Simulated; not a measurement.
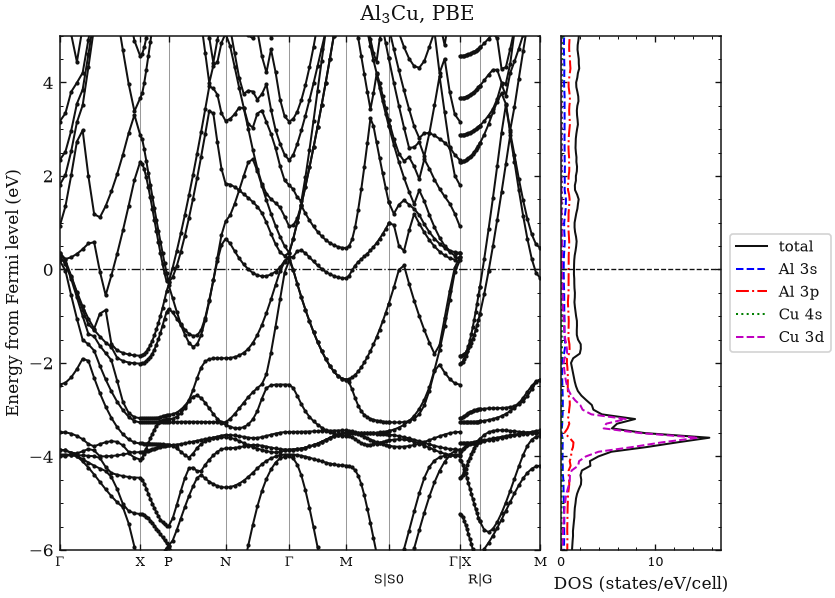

Band structure and density of states. Energies are counted from the Fermi level. The partial curves are projected on Löwdin-orthogonalised atomic shells.

The material is Al3Cu, space group I4/mmm, 4 atoms in the cell.

Level of theory: DFT PBE, scalar-relativistic, plane waves, PAW, no spin polarisation, 16×16×16 k mesh, 420 eV cutoff.

Does this material conduct, going by its bands?

Answer. A metal: 6 bands cross the Fermi level along this path.

What carries the states at the Fermi level?

Answer. By projected weight, the states within 0.3 eV of the Fermi level are Al 3p (60 %) and Al 3s (25 %).

The structure is an invented one, so it need not be a known or stable phase.

Time and hardware: the PBE single point behind this took 79 s of wall time on one thread of Intel Xeon Platinum 8488C (Sapphire Rapids). Shared host; development build.
